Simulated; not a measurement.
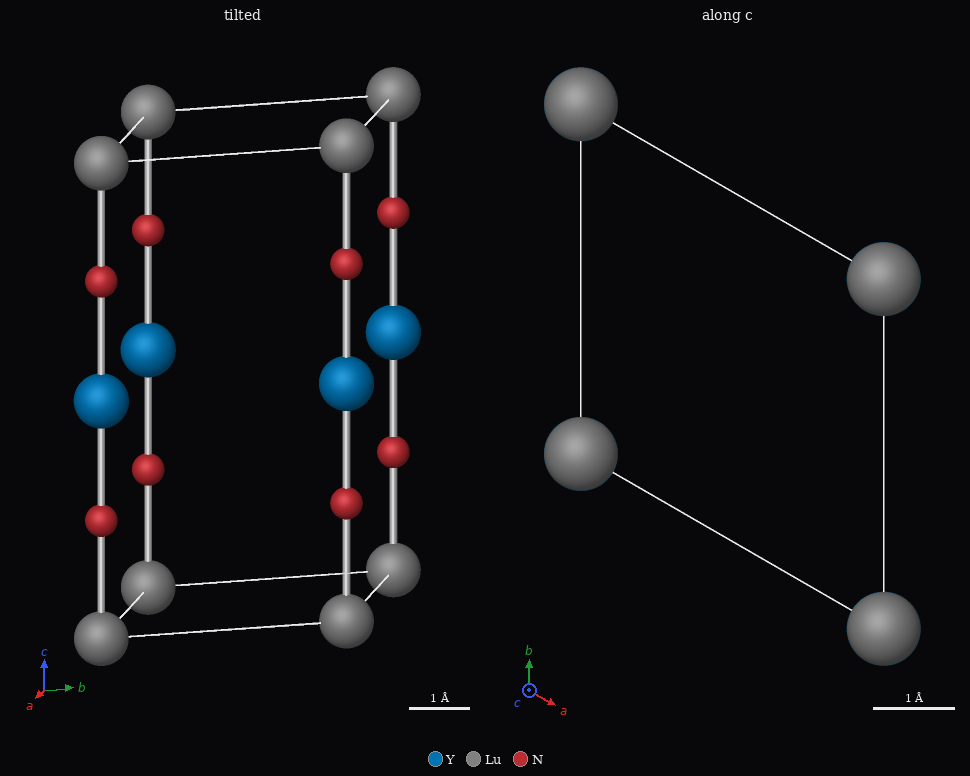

Structure drawing (ball-and-stick), viewed slightly off an axis and along the c axis. The conventional unit cell is drawn as a box. Cell: a = 4.36 Å, b = 4.36 Å, c = 8.13 Å, α = 90.00°, β = 90.00°, γ = 120.00°.

The initial geometry was a random cell made by a generator, so it need not be a real form of the compound. Earlier steps of the study, as a rule a relaxation of our own, may have changed the cell and positions, so they can lie some per cent off the listed ones. It was run through an electronic-structure code as a DFT input.

**Give a description of the structure.**

The solid is YLuN$_{2}$. Space group: P6/mmm (No. 191). Lattice: primitive hexagonal. Cell content 1 Y, 1 Lu, 2 N; Z = 1. Each Y atom is coordinated by two N in a linear arrangement at about 2.0 Å. The coordination shell of Lu holds two N in a linear arrangement at about 2.0 Å. N is linked to one Y and one Lu in a linear arrangement (about 2.0 Å to Y, 2.0 Å to Lu). The bonds build YLuN2 chains along [001].

Setup: unnamed code, DFT PBE, scalar-relativistic, plane waves, PAW; plane-wave cutoff 420 eV, a 12×12×6 mesh of k-points, Gaussian smearing of 0.1 eV, no spin polarisation.

**Is it conducting or gapped at this level?**

A metal: bands cross the Fermi level.

**List the Bader charges.**

Y +1.54 e; Lu +1.47 e; N -1.50 e.

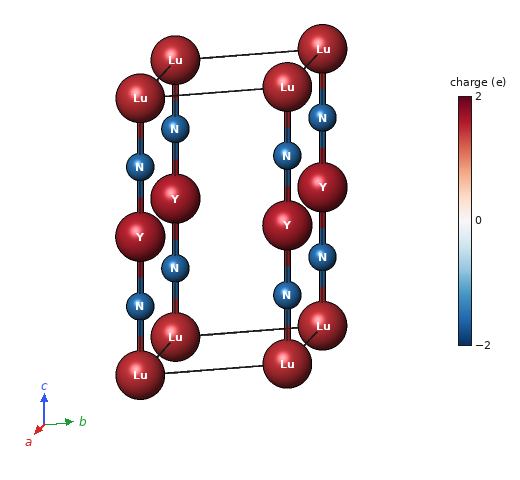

The atoms coloured by those charges. The run's cell of 4 atoms is drawn.

**Are forces and stress small enough to call this relaxed?**

Yes. All forces vanish to within 0.01 eV/Å. The pressure is 0.0 GPa, close to zero.

Cost: the PBE single point behind this (4 atoms in its input) took 97 s of wall time on one thread of Arm Neoverse V1, with a peak memory of 0.65 GiB. Command: `dft run input.yaml --threads 1 --pin off --max-ram 2560MiB --backend cpu --events-out ev --progress --plain --runs-dir out`. The host was shared, so the time is rough. The program was a development build.
